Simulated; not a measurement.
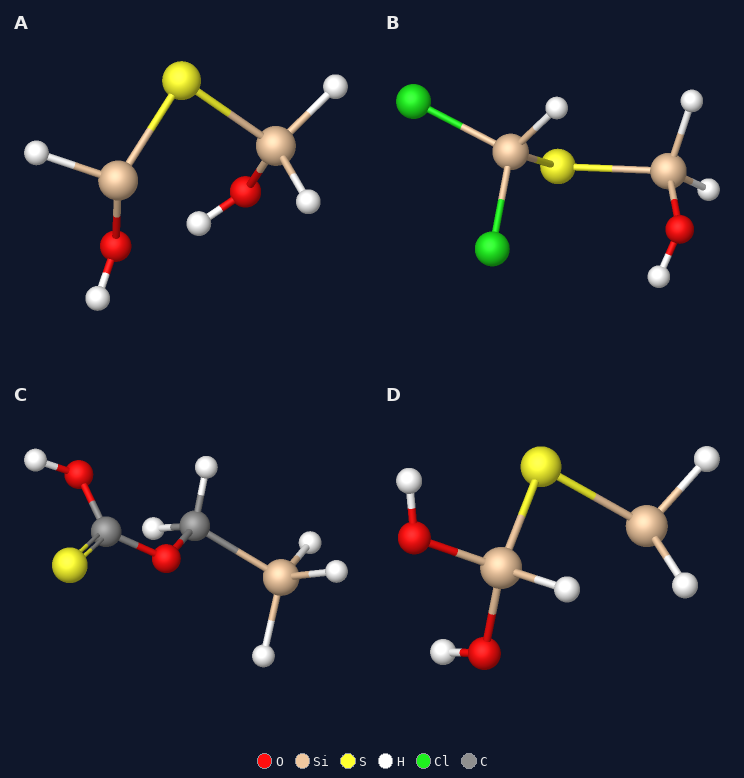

```sh
dft run in.yaml --threads 2 --pin off --events-out ev --progress --plain --max-ram 32768MiB --backend cpu
```

```yaml
crystal:
  periodic: [false, false, false]
  atoms:
    - {symbol: O, position_ang: [1.344378, -1.291457, 0.019213]}
    - {symbol: Si, position_ang: [0.729819, 0.081784, -0.603343]}
    - {symbol: O, position_ang: [1.955980, 1.088709, -0.997210]}
    - {symbol: S, position_ang: [-0.504650, 1.149279, 0.787216]}
    - {symbol: Si, position_ang: [-1.883652, -0.419982, 1.221599]}
    - {symbol: H, position_ang: [1.895846, -1.220026, 0.801064]}
    - {symbol: H, position_ang: [-0.067406, -0.348787, -1.766521]}
    - {symbol: H, position_ang: [1.769053, 2.023069, -1.096846]}
    - {symbol: H, position_ang: [-2.070637, -1.285794, 0.022140]}
    - {symbol: H, position_ang: [-3.168730, 0.223206, 1.612687]}
basis:
  gaussian: {orbitals: def2-TZVPP}
magnetization: {spin_polarized: true, initial_magnetization: 1}
hamiltonian: {xc: pbe0, dispersion: d4}
output: {orbitals: {seedname: orbitals}}
```

Which picture belongs to the input above?

D. The file holds H5O2SSi2, `O[SiH](O)S[SiH2]`.

Time and hardware: 4 timed runs behind this (inputs of 10 to 12 atoms) needed 16 s to 1.7 min of wall time each, on 2 threads of AMD EPYC 7R13, plus one NVIDIA H100 GPU for 2 of the runs. The hosts and some GPUs were shared, and the program was a development build.
